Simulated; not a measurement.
## CH₂FNSi (charge +1): single-point calculation

The run: single-point calculation of CH₂FNSi, charge +1, multiplicity 2. Method and program: HF/6-31G*, UHF.

The geometry was optimised with HF/6-31G*.

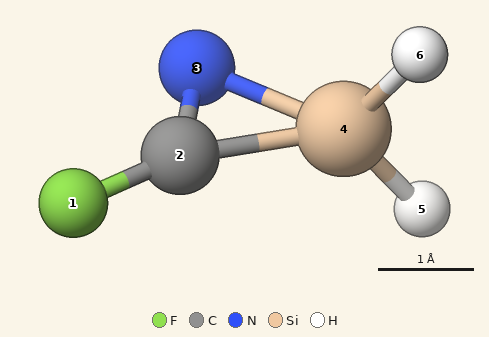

The input geometry (ball-and-stick view, seen at a tilt; atoms are numbered from 1 in the order of the input). Bond lengths as drawn: C–F 1.31 Å, C–N 1.25 Å, C–Si 1.76 Å, H–Si 1.46 Å and N–Si 1.78 Å.

The input:
```yaml
crystal:
  periodic: [false, false, false]
  atoms:
    - {symbol: F, position_ang: [1.414370, -1.604652, 0.847119]}
    - {symbol: C, position_ang: [0.513472, -0.812367, 0.333415]}
    - {symbol: N, position_ang: [-0.613123, -1.102721, -0.120867]}
    - {symbol: Si, position_ang: [-0.295437, 0.640247, -0.236674]}
    - {symbol: H, position_ang: [-0.002289, 1.245888, -1.537239]}
    - {symbol: H, position_ang: [-0.974994, 1.569704, 0.668046]}
basis:
  gaussian: {orbitals: "6-31G*"}
hamiltonian: {xc: hf}
magnetization: {spin_polarized: true, initial_magnetization: 1}
total_charge: 1
```

Hardware: 1 thread of Arm Neoverse V2, 112 GiB of memory available, shared host.

Launch command:
```bash
dft run in.yaml --threads 1 --pin off --max-ram 3480MiB --events-out events.jsonl --progress --plain --runs-dir runs
```

What the program printed:
```
Functional definition: HF
  name "HF"
  exchange = exact_x
  correlation = 0
636 factors; integrals over basis functions are off by at most 1.2e-3 eV
mean field evaluation 1: about -13096.3502 eV, gradient 3.0e1 eV
mean field evaluation 2: about -13096.4129 eV, gradient 3.0e1 eV
mean field evaluation 4: about -13100.3846 eV, gradient 3.3e0 eV
mean field evaluation 8: about -13100.6362 eV, gradient 5.1e-1 eV
mean field evaluation 16: about -13100.6595 eV, gradient 1.8e-5 eV
mean field evaluation 32: about -13099.7371 eV, gradient 2.1e0 eV
mean field -13100.65952901 eV, -481.4403577453 hartree, gradient 2.1e-5 eV, S^2 0.790552; 0 other end points of the search recorded, 0 dependent functions left out
reference -13100.65952901 eV, -481.4403577453 hartree; 19, 18 occupied and 49, 50 virtual orbitals, 636 factors
Total energy: -13100.65952901 eV, -481.4403577453 hartree
```

Key numbers:

| quantity | value |
| --- | --- |
| outcome | converged |
| total energy | −481.440358 hartree |
| basis functions | 68 |
| ⟨S²⟩ | 0.791 |
| SCF solution under orbital rotations | stable |
| wall time | 1.2 s |
| peak memory | 0.11 GiB |
